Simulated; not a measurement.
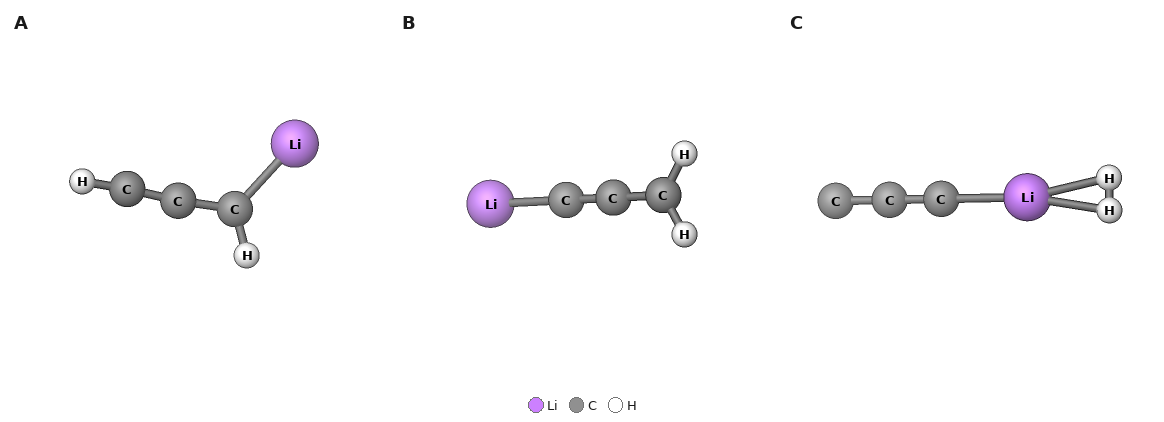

3 stationary structures of one formula. Charge +1, singlet. Geometries: PBE0-D4/def2-TZVP. Electronic energies: ωB97M-V/def2-TZVPP, without zero-point energy. No frequency run is at hand to confirm each as a minimum.

Question: Rank them by energy, lowest first.

Answer: B is lowest; A lies 0.643 eV above it (Cs), C lies 3.791 eV above it.

Cost: 3 timed runs behind this (wB97M-V/def2-TZVPP; inputs of 6 atoms) took 4.2 to 5.5 s of wall time each, on 2 threads of Arm Neoverse V1. The hosts were shared, and the program was a development build.
